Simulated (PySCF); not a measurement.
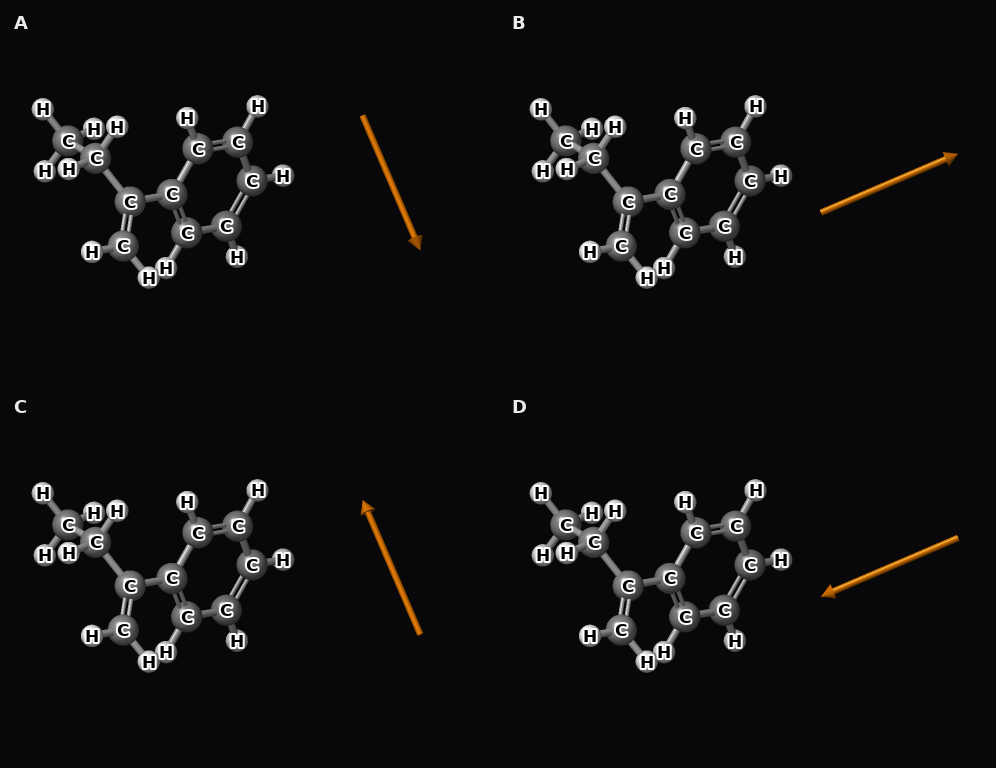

The same molecule four times, each with an arrow. The geometry was computed by an optimisation with PBE0-D3(BJ)/def2-SVP. No frequency run is at hand to confirm it as a minimum. Method: PBE0/pcSseg-1 in tetrahydrofuran (IEF-PCM) (PySCF 2.14.0).

> Which arrow points along the dipole moment, from the negative to the positive end?

C. The dipole moment is 0.51 D.

Timing: the PBE0/pcSseg-1 NMR shielding run behind this (22 atoms in its input) needed 2.1 min of wall time on one thread (processor not recorded).
